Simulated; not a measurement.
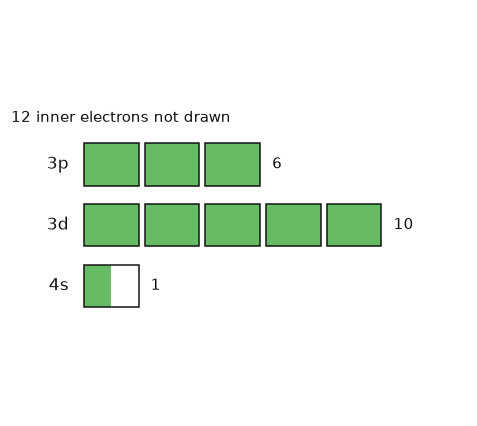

Figure 1. The outer shells as the input fills them: a box for each of the 2l + 1 orbitals, shaded by the share of the shell that is filled, with the electron count at the right.

## As⁴⁺: atomic calculation

As⁴⁺ (Z = 33, 29 electrons) in the configuration [Ar] 3d10 4s1 (high spin). Computed at this level: non-relativistic Kohn-Sham, exchange-only B88, spin-polarised, spherical densities, point nucleus (the in-house radial solver).

## Summary

```tsv
quantity	value
outcome	converged
total energy	−2230.5877 hartree
kinetic energy	2230.5877 hartree
electron–nucleus energy	−5285.2870 hartree
Hartree energy	904.408805 hartree
exchange–correlation energy	−80.297144 hartree
radius at density 0.001 e/bohr³	2.86 bohr
SCF iterations	15
hardware	1 CPU thread, shared host
```

## Input file
```
Z 33
configuration [Ar] 3d10 4s1
relativity non-relativistic
functional b88,
spin polarised
nucleus point
```

Energies in input and log are in hartree, lengths in bohr.

## Log
```
1s      1   1.0000        -426.01784597
2s      1   1.0000         -54.98599991
2p      1   3.0000         -49.37564114
3s      1   1.0000          -8.53825155
3p      1   3.0000          -6.64307642
3d      1   5.0000          -3.31261115
4s      1   1.0000          -2.07200104
1s      2   1.0000        -426.01417737
2s      2   1.0000         -54.98438123
2p      2   3.0000         -49.37363882
3s      2   1.0000          -8.53258122
3p      2   3.0000          -6.63627423
3d      2   5.0000          -3.30077471
4s      2   0.0000          -1.97746609
Etot -2230.587661435427
Ekin 2230.5876613793225
Encl -5285.2869837471535
Eh 904.408804586496
Exc -80.29714365409194
err 3.722015403545726e-09
it 15
```

## Orbitals

| orbital | occupation | energy (eV) | ⟨r⟩ (bohr) | outer maximum (bohr) |
| --- | --- | --- | --- | --- |
| 1s up | 1 | −11592.5 | 0.04638 | 0.0306 |
| 1s down | 1 | −11592.4 | 0.04638 | 0.0306 |
| 2s up | 1 | −1496.2 | 0.2067 | 0.174 |
| 2s down | 1 | −1496.2 | 0.2067 | 0.174 |
| 2p up | 3 | −1343.6 | 0.1788 | 0.138 |
| 2p down | 3 | −1343.5 | 0.1788 | 0.138 |
| 3s up | 1 | −232.338 | 0.6090 | 0.531 |
| 3s down | 1 | −232.183 | 0.6085 | 0.531 |
| 3p up | 3 | −180.767 | 0.6212 | 0.525 |
| 3p down | 3 | −180.582 | 0.6202 | 0.525 |
| 3d up | 5 | −90.141 | 0.6676 | 0.475 |
| 3d down | 5 | −89.819 | 0.6625 | 0.474 |
| 4s up | 1 | −56.382 | 1.703 | 1.52 |
| 4s down | 0 | −53.810 | 1.700 | 1.51 |

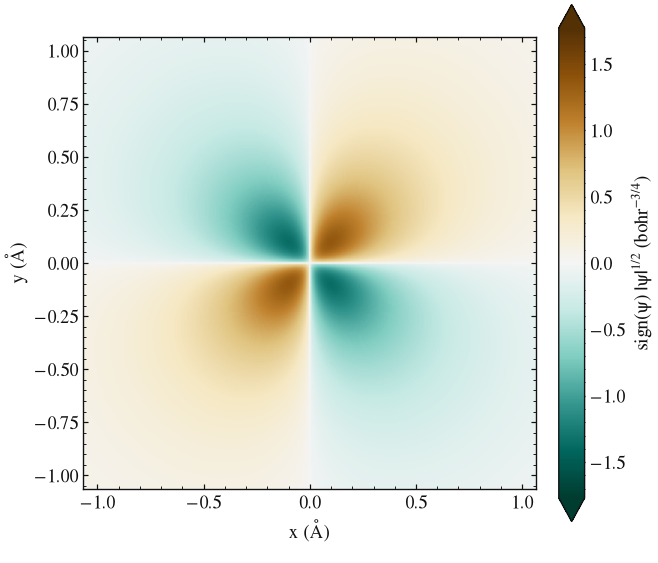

Figure 2. One occupied orbital of up spin is shown. In the xy plane through the nucleus, the colour gives the signed square root of ψ. (1 bohr = 0.529 Å.) The radial function comes from the spherical calculation and is multiplied by a real spherical harmonic; the overall sign is chosen so that the largest lobe of P(r) is positive. It is 3d(xy) of up spin. It has the nodal planes xz and yz and no radial node. The maximum of P² lies at 0.475 bohr, ⟨r⟩ = 0.668 bohr, 90 % of the charge lies within 1.11 bohr, and the eigenvalue is −90.1 eV, with 5 electrons in the shell for this spin.

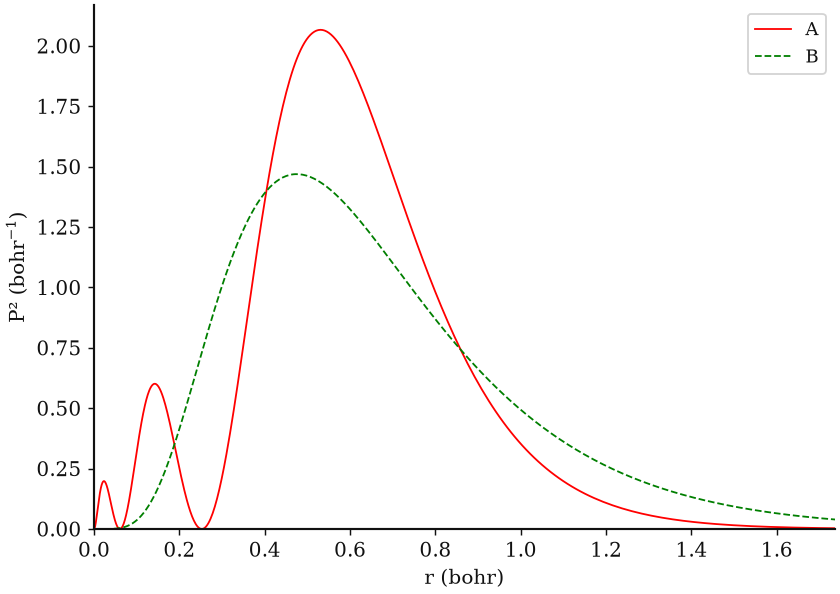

Figure 3. The radial probability densities P² of 3d up and 3s up. A is 3s up; B is 3d up. 3s up: outer maximum at 0.531 bohr, ⟨r⟩ = 0.609 bohr, 2 nodes, eigenvalue −232.3 eV; 3d up: outer maximum at 0.475 bohr, ⟨r⟩ = 0.668 bohr, 0 nodes, eigenvalue −90.1 eV.

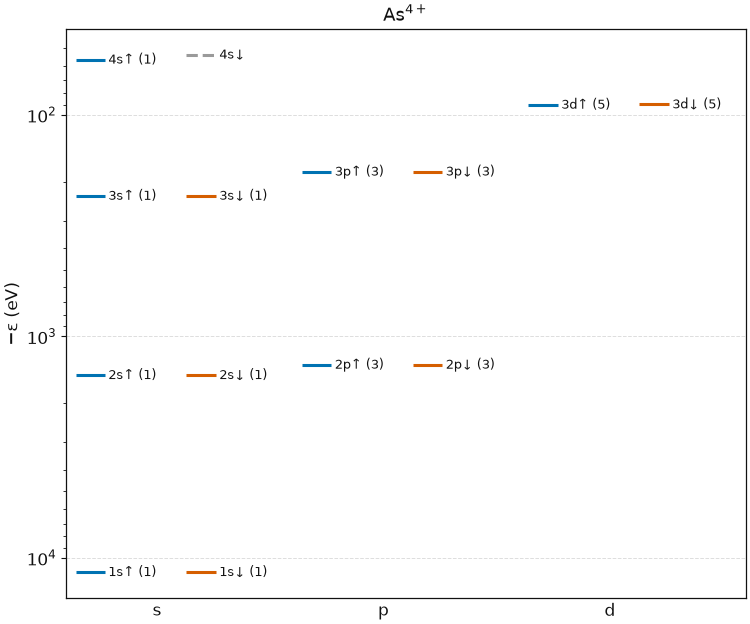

Figure 4. The occupied levels and a few empty ones, on a logarithmic scale of binding energy, are drawn by angular momentum (occupations in brackets, up spins at the left of each column and down spins at the right, empty levels dashed). The highest occupied level is 4s up at −56.4 eV. The highest 7 occupied levels, from the top down, are 4s up (−56.4 eV), 3d down (−89.8 eV), 3d up (−90.1 eV), 3p down (−180.6 eV), 3p up (−180.8 eV), 3s down (−232.2 eV), 3s up (−232.3 eV). The lowest empty level drawn is 4s down at −53.8 eV. The largest exchange splitting (down less up) among the shells drawn in both spins is that of 4s, 2.57 eV.

Timing: the run behind this took 0.23 s of wall time on one thread (processor not recorded).
